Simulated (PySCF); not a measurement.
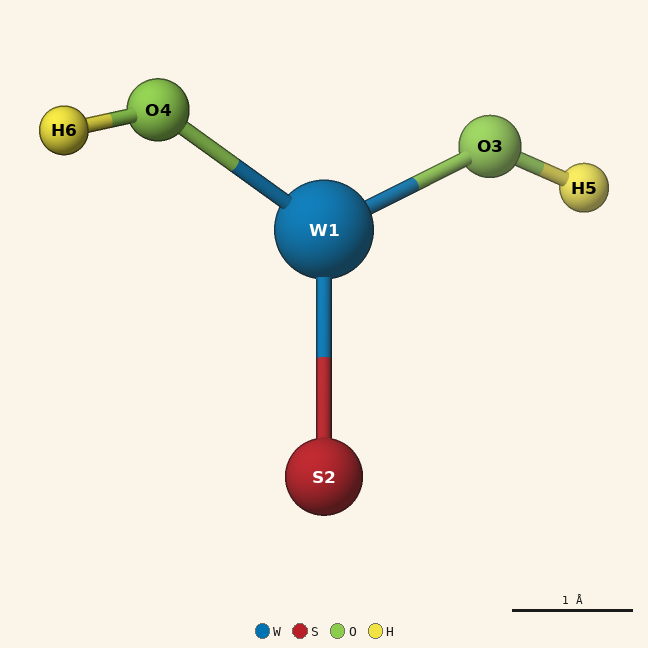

Orthographic view with a scale bar. The species is neutral and a spin singlet. The geometry was computed by an optimisation with PBE0/def2-SVP with core potentials. Other spin states may lie lower.

Write Cartesian coordinates in Å in the frame of the picture: x to the right, y up, z towards the viewer, origin at the mean of the atomic positions.

```xyz
6
H2O2SW
W    0.00  -0.13   0.02
S    0.00  -2.21   0.40
O    1.39   0.56  -0.97
O   -1.39   0.87   0.71
H    2.18   0.22  -1.40
H   -2.18   0.70   1.24
```

The run behind this (6 atoms in its input) took 33 s of wall time on 4 threads (processor not recorded).
